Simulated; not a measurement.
**Single-point calculation of ReS**

ReS (Pm-3m, 2 atoms in the cell), computed with DFT PBEsol, scalar-relativistic, plane waves, PAW, no spin polarisation.

The structure was built on a prototype by a generator; it need not be a known phase. It belongs to a series of runs on one base structure; here: volume nm: 1.3 V/V0. Figures and captions count atoms from 1; the log counts them from 0 in places.

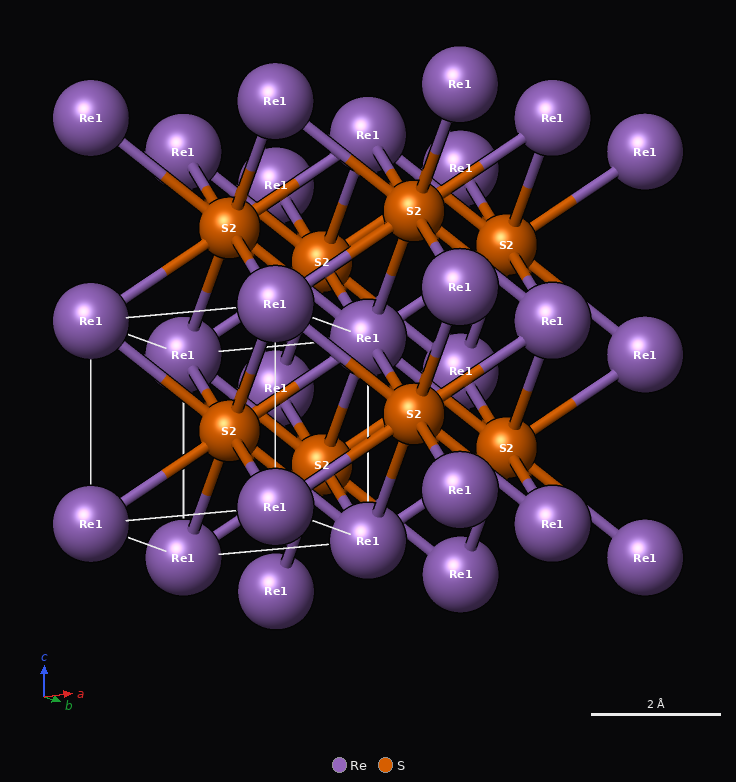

Fig. 1: The structure as given in the input (ball-and-stick view of the cell of the calculation, repeated 2 × 2 × 2, seen at an oblique angle; atoms are numbered from 1 in the order of the input). Near neighbours in the crystal (not all of them lie inside the picture): Re has 8 S at 2.78 Å; S has 8 Re at 2.78 Å.

Key numbers:

```json
{"quantity": "outcome", "value": "converged"}
{"quantity": "space group (tolerance 0.01 Å)", "value": "Pm-3m (221)"}
{"quantity": "electrons treated", "value": "21"}
{"quantity": "free energy", "value": "−11620.4256 eV"}
{"quantity": "Fermi energy", "value": "15.381 eV"}
{"quantity": "gap on the k-point mesh", "value": "none (metallic)"}
{"quantity": "pressure", "value": "−38.50 GPa"}
{"quantity": "largest force (length of the vector)", "value": "under 0.001 eV/Å"}
{"quantity": "hardware", "value": "1 thread of Arm Neoverse V1, 24 GiB of memory available, shared host"}
{"quantity": "wall time", "value": "4.1 s"}
{"quantity": "peak memory", "value": "0.33 GiB"}
```

Notes:

Spin–orbit coupling is left out, which matters for Re. The cell holds an odd number of electrons but the run has no spin polarisation, so it comes out as a metal. The cell is under a tension of 38 GPa at this level, so it is not at its equilibrium volume.

Input:
```yaml
crystal:
  lattice:
    - [3.2126603304, 0.0, 0.0]
    - [0.0, 3.2126603304, 0.0]
    - [0.0, 0.0, 3.2126603304]
  atoms:
    - { symbol: Re, position: [0.0, 0.0, 0.0] }
    - { symbol: S, position: [0.5, 0.5, 0.5] }
basis:
  ecutwfc: 420
kpoints:
  mp_grid: { grid: [14, 14, 14] }
hamiltonian:
  xc: pbesol
scf:
  occupations: { method: gaussian, width: 0.1 }
  lower_state_search: "off"
output:
  forces: true
  stress: true
  eigenvalues: true
  write_density: true
  write_potential: true
  elf: true
  volumetric_format: npy
```

Launched with:
```bash
dft run input.yaml --threads 1 --pin off --max-ram 2560MiB --backend cpu --events-out ev --progress --plain --runs-dir out
```

Output:
```
Engine: dft, aarch64-unknown-linux-gnu
Pseudopotentials: kind: paw
Pseudopotential: Re, paw, valence charge 15, recommended cutoff 420 eV (normal), Re.paw
Pseudopotential: S, paw, valence charge 6, recommended cutoff 420 eV (normal), S.paw
Functional definition: PBEsol
  exchange = pbesol_x
  correlation = pbesol_c
Crystal: 2 atoms, lattice volume = 33.158 Å³
Basis set: ecut = 420 eV, 619 PW (Γ), exchange–correlation on 48×48×48 points (8 copies of the dense FFT grid, shifted against one another)
Bands: 15, of which v1, the nominal top of the filled ones, is band 11 counted from 1 (10 counted from 0)
Symmetry: 48 space group operations
Space group: Pm-3m (ITA 221), of the structure as read, at distance tolerance 3.2e-5 Å
k-points: 120 of 2744
Non-local potential: Re, projectors of the file, l = 0: 3, l = 1: 2, l = 2: 2, l = 3: 1
Non-local potential: S, projectors of the file, l = 0: 2, l = 1: 2, l = 2: 2
PAW form: soft (Blöchl's): semilocal exchange-correlation on the pseudo side does not see the compensation charge
PAW frozen core: Re, regenerated for the run's functional, and the local potential with it (the file was generated under x = pbe(κ = 0.804, μ = 0.2195149727645171), c = pbe(β = 0.06672455060314922))
PAW frozen core: S, regenerated for the run's functional, and the local potential with it (the file was generated under x = pbe(κ = 0.804, μ = 0.2195149727645171), c = pbe(β = 0.06672455060314922))
PAW one-centre angular grid: Re, 590 points (default); XC on 64 Gauss nodes
PAW one-centre angular grid: S, 110 points (default); XC on 64 Gauss nodes
Initial density: superposition of atomic densities (neutral atoms: chi_scale 0, normalization atom), corrected by the library's trained network
Initial wavefunctions: pseudopotential atomic-orbital guess
Functional: x = pbesol(κ = 0.804, μ = 0.12345679012345678), c = pbesol(β = 0.046)
SCF iter   1: F=—  HF=-11620.427297 eV  |F-HF|=—  |Δ(HF+E_count)|=         —  Δρ=5.70e-3  dr2=1.02e-2  ethr=1.77e-3  ⟨swp⟩=5.1  Hψ=9724  notcnv=0
preconditioner: auto → none  [metal: Δε(μ)=0.004 eV  Ē_g=8.266 eV  σ=0.100 eV  W_gap=0.03  n_scr=6 (ndim 8)  ℏωp=23.3 eV  f_vac=0.000  D(μ)=2.46/eV (n_scr^D=26)  sad-step TF]
SCF iter   2: F=—  HF=-11620.426549 eV  |F-HF|=—  |Δ(HF+E_count)|=   7.48e-4  Δρ=3.60e-3  dr2=5.01e-3  ethr=4.84e-5  ⟨swp⟩=1.0  Hψ=2760  notcnv=0
SCF iter   3: F=—  HF=-11620.425577 eV  |F-HF|=—  |Δ(HF+E_count)|=   9.72e-4  Δρ=3.69e-4  dr2=3.59e-5  ethr=2.39e-5  ⟨swp⟩=2.2  Hψ=2244  notcnv=0
SCF iter   4: F=—  HF=-11620.425590 eV  |F-HF|=—  |Δ(HF+E_count)|=   1.31e-5  Δρ=5.02e-5  dr2=7.20e-7  ethr=1.71e-7  ⟨swp⟩=2.3  Hψ=2684  notcnv=0
iter 5 did not close the SCF: its close was put off for the readings that it lacked (scf_convergence_deferred on its scf_iter line)
SCF iter   5: F=-11620.425591 eV  HF=-11620.425591 eV  |F-HF|=8.78e-9  |Δ(HF+E_count)|=   1.45e-7  Δρ=1.08e-5  dr2=1.99e-8  ethr=3.43e-9  ⟨swp⟩=2.5  Hψ=2526  notcnv=0
SCF iter   6: F=-11620.425591 eV  HF=-11620.425591 eV  |F-HF|=2.58e-9  |Δ(HF+E_count)|=  3.13e-10  Δρ=2.78e-6  dr2=2.94e-9  ethr=9.48e-11  ⟨swp⟩=5.3  Hψ=9290  notcnv=0
SCF 1 converged in 6 iterations: F = -11620.425591 eV  dr2 = 2.94e-9
  greatest PAW one-centre occupation: 0.999 electrons in one spin orbital (limit 2), on the Re atom at site 0 (counted from 0), in its partial waves of l = 0
```

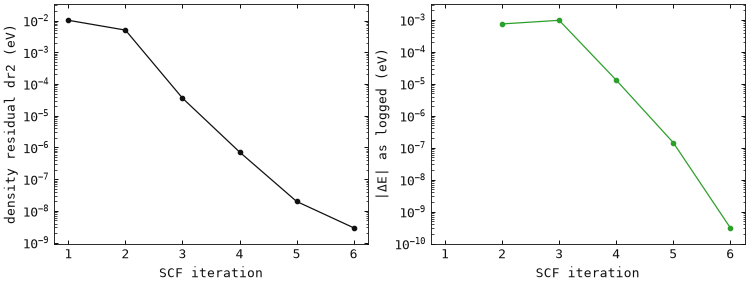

Fig. 2: Convergence of the self-consistent field: density residual dr2 and size of the energy change against the SCF iteration. The residual falls at every step.

```
SCF converged after 6 iterations
Free energy (F): -11620.425591 eV
Harris-Foulkes:  -11620.425591 eV  (|F-HF|=2.58e-9)
Internal energy: -11620.413370 eV  (E = F + TS)
E sigma→0 (E₀):  -11620.419480 eV
Entropy (-TS):   -0.012221 eV (-6.110 meV/atom)
Fermi energy:    15.380850 eV
--- Per-component energies (eV) ---
  E_band       = -157.014352
  E_kinetic    = 635.617396
  E_local      = -1157.783990  (includes V_loc(G=0)·N_el)
  E_nonlocal   = 83.296577
  E_hartree    = 408.047713
  E_xc         = -491.574458
  E_vxc        = -384.235417  (∫ρ·V_xc dr)
  E_paw        = -9115.219561  (= ΣΔE_a)
  E_vpaw       = -150.002126  (= ΣTr[D̂ρ^β])
  E_aug_tail   = -0.000075  (compensation charges beyond the density's cutoff)
  E_ewald      = -1983.092182
  E_core_change = 0.295211  (= ΣΔE_core)
  E_smearing   = -0.012221  (= −TS)
  E_closure    = 0.000000  (closes the sum)
  Σ components = -11620.425591   (vs F -11620.425591, Δ=0.00e0)
--- Forces (eV/Å), atoms counted from 1 ---
  atom   1  Re    -0.00000000     0.00000000    -0.00000000
  atom   2  S      0.00000000    -0.00000000    -0.00000000
  max |Σ_I F_I| component: 3.02e-30 eV/Å
--- Stress (GPa, compression-positive) ---
      -38.498009       0.000000       0.000000
       -0.000000     -38.498009       0.000000
        0.000000       0.000000     -38.498009
  P = ⅓ Tr σ = -38.4980 GPa (-384.980 kbar)
--- Band table (eV; the first three rows and the last of 120) ---
  k-point 0: bands = ["-64.9400", "-26.7126", "-26.7126", "-26.7126", "-0.3492", "11.7840", "11.7840", "12.9415", "12.9415", "12.9415", "15.5315", "15.5315", "15.5315", "15.5952", "24.1395"]
  k-point 1: bands = ["-64.9398", "-26.7194", "-26.7121", "-26.7121", "-0.2914", "11.4379", "11.8174", "12.8316", "12.8316", "12.9286", "15.5474", "15.6732", "15.6732", "16.0452", "23.9233"]
  k-point 2: bands = ["-64.9392", "-26.7381", "-26.7106", "-26.7106", "-0.1227", "10.5312", "11.9138", "12.5656", "12.5656", "13.1983", "15.5923", "16.0373", "16.0373", "16.9385", "23.3665"]
  k-point 119: bands = ["-64.9271", "-26.8155", "-26.8155", "-26.8155", "2.9248", "8.3476", "8.3476", "8.3476", "17.0935", "17.0935", "17.6657", "17.6657", "17.6657", "18.7257", "18.7257"]
```

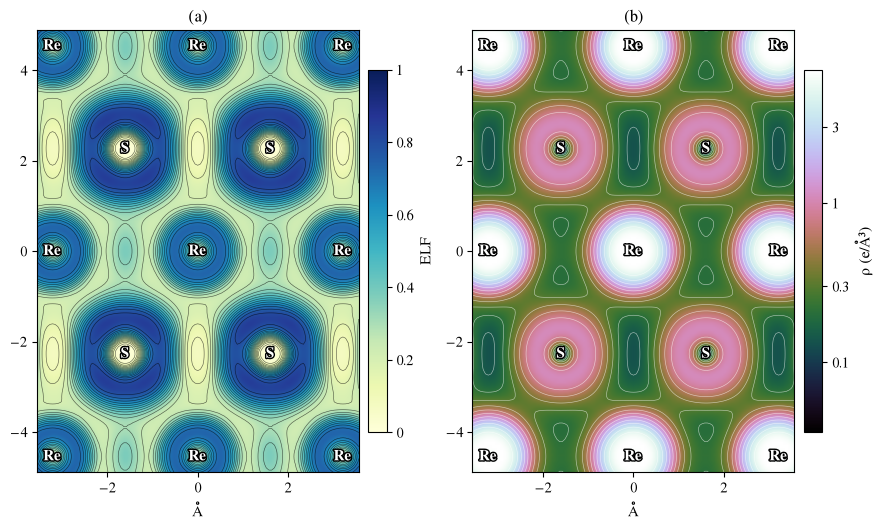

Fig. 3: (a) electron localisation function; (b) valence charge density (pseudo) on the (101̄) plane of the conventional cell. Re–S (2.78 Å): ρ is about 0.32 e/Å³ halfway; the ELF peaks at about 0.85 in the valence shell of S, 0.8 Å from its nucleus, and drops to about 0.25 between the two atoms (a polar contact without a shared pair, in a metal). Away from the nuclei the density in this plane falls to 0.13 e/Å³ at its lowest. The strong features right at Re lie inside the PAW spheres (semicore, d or f shells) and say nothing about bonding. The fields are those of the smooth PAW valence density.

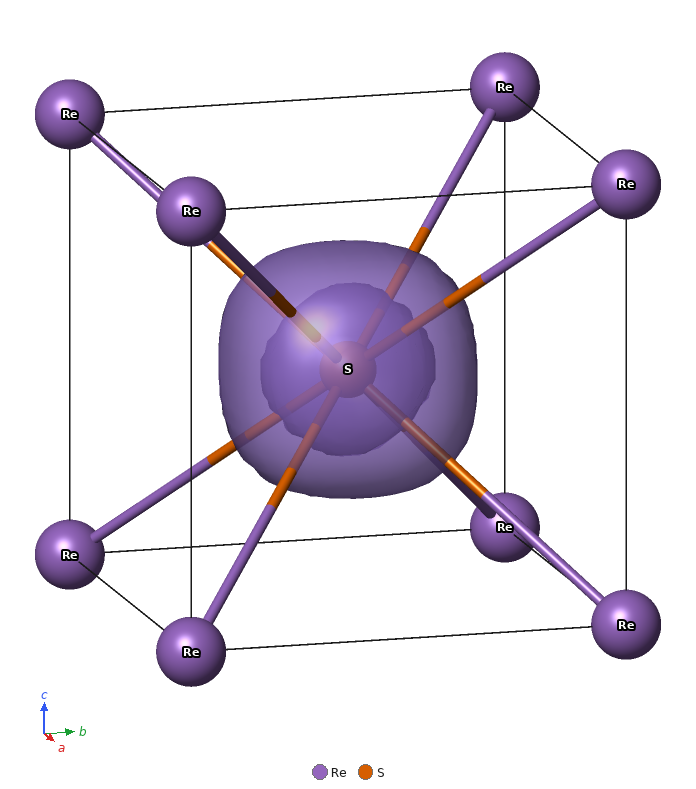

Fig. 4: Isosurface of the electron localisation function at 0.75 (purple), seen slightly off an axis. Only the valence region is drawn (cores and ρ < 0.01 e/Å³ removed). Sticks mark near contacts. The outline is the cell set on symmetry axes. Values along the shortest contacts: Re–S (2.78 Å): the ELF peaks at about 0.85 in the valence shell of S, 0.8 Å from its nucleus, and drops to about 0.25 between the two atoms (a polar contact without a shared pair, in a metal).
